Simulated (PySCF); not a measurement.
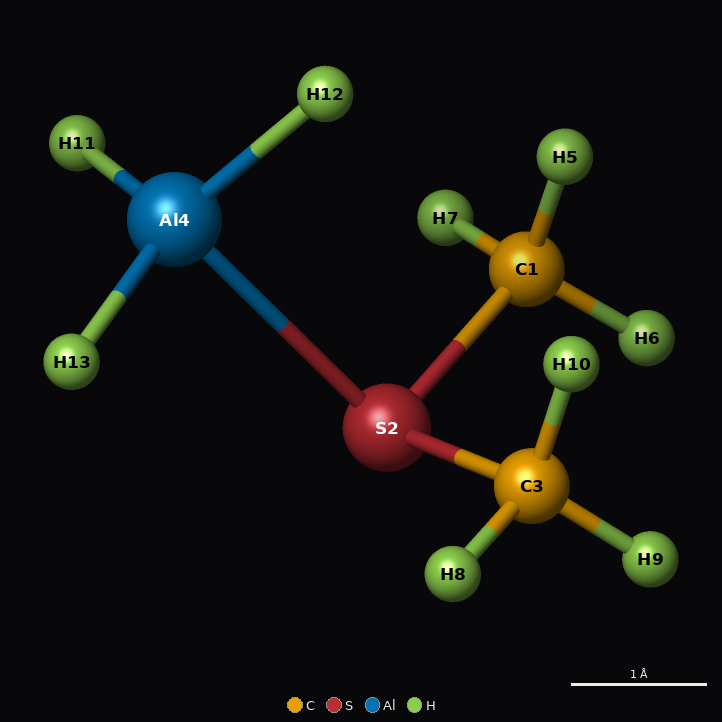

The view is orthographic, and the bar gives the scale. The computed structure is the end point of a PBE0-D3(BJ)/def2-SVP optimisation. No frequency run is at hand to confirm it as a minimum.

Give an XYZ file in the frame of the picture: x to the right, y up, z towards the viewer, origin at the mean of the atomic positions.

```xyz
13
C2H9AlS
C    0.81   0.41  -1.43
S   -0.23  -0.77  -0.53
C    0.85  -1.20   0.85
Al  -1.80   0.77   0.57
H    1.09   1.24  -0.77
H    1.70  -0.10  -1.82
H    0.21   0.79  -2.26
H    0.26  -1.86   1.51
H    1.73  -1.75   0.48
H    1.14  -0.30   1.40
H   -2.52   1.34  -0.75
H   -0.68   1.71   1.26
H   -2.57  -0.28   1.50
```

The PBE0-D3(BJ)/def2-SVP geometry optimisation behind this (13 atoms in its input) took 31 s on one thread of Arm Neoverse V2, with a peak memory of 0.45 GiB. The host was shared, so the time is rough.
